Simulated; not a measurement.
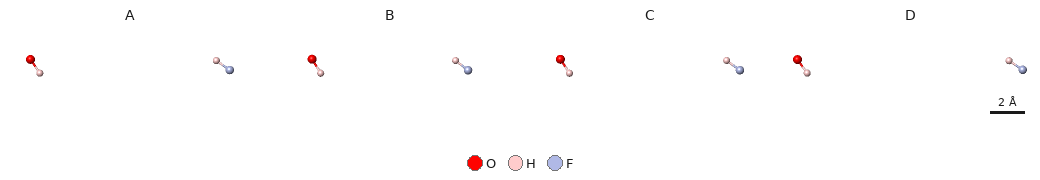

4 geometries from one relaxation of H2OF (charge −1), in shuffled order. Style: ball-and-stick. Shown face on.

The run prepares the start of a later molecular dynamics calculation, from a guessed geometry.

Level of theory: RKS LDA/def2-SVP. Settings: no spin polarisation; force threshold 0.02 eV/Å; at most 40 steps.

> Order the frames from highest to lowest energy.

B, C, A, D. They are steps 0, 4, 7, 11, at +2.38 kcal/mol, +1.04 kcal/mol, +0.53 kcal/mol relative to the last. The largest moves after the best rigid fit, 2.07 Å, are those of O and F atoms. Largest moves by element: F 2.07 Å, O 2.06 Å, H 2.00 Å. Some distances before and after: F–H 0.935 → 0.974 Å, H–O 0.978 → 0.986 Å. The energy falls by 2.38 kcal/mol in 11 geometry steps. Largest force component: 1.2 eV/Å at the start, 0.014 eV/Å at the end. The run took 7.4 s on 1 thread of Intel(R) Xeon(R) Platinum 8259CL CPU @ 2.50GHz (Skylake/Cascade Lake), on a shared host, peak memory 0.11 GiB.

Limits of the set-up: the start holds two separate molecules, 8.1 Å apart at their closest, whose relative position is a soft coordinate and is computed without a dispersion correction; the basis has no diffuse functions, which an anion needs.
